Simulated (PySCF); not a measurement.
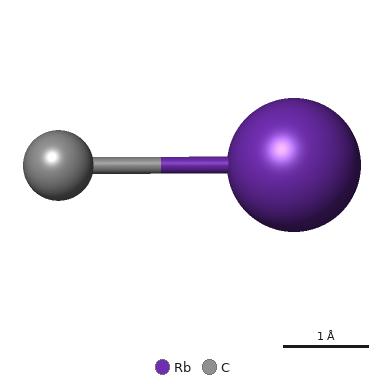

A diatomic species, drawn at its SCS-MP2/3-21G (UHF) bond length. State: neutral, quartet. Singly occupied orbitals: π↑↑ σ↑. Program: PySCF 2.14.0; non-relativistic.

Give the equilibrium distance, the harmonic wavenumber and the dissociation energy to ground-configuration atoms with BP86/3-21G (UKS); CCSD(T)/3-21G (UHF); CCSD/3-21G (UHF); HSE06/3-21G (UKS); MN15/3-21G (UKS); MP2/3-21G (UHF); PBE0/3-21G (UKS); SCS-MP2/3-21G (UHF); r2SCAN/3-21G (UKS).

The species is CRb.

```
              level  r_e (Å)  ω_e (cm⁻¹)  D_e (eV)
   BP86/3-21G (UKS)    2.785         263      1.74
CCSD(T)/3-21G (UHF)    2.822         282      1.02
   CCSD/3-21G (UHF)    2.815         287      1.00
  HSE06/3-21G (UKS)    2.752         287      1.65
   MN15/3-21G (UKS)    2.741         286      1.50
    MP2/3-21G (UHF)    2.803         295      1.09
   PBE0/3-21G (UKS)    2.749         289      1.65
SCS-MP2/3-21G (UHF)    2.798         298      0.94
 r2SCAN/3-21G (UKS)    2.780         279      1.86
```
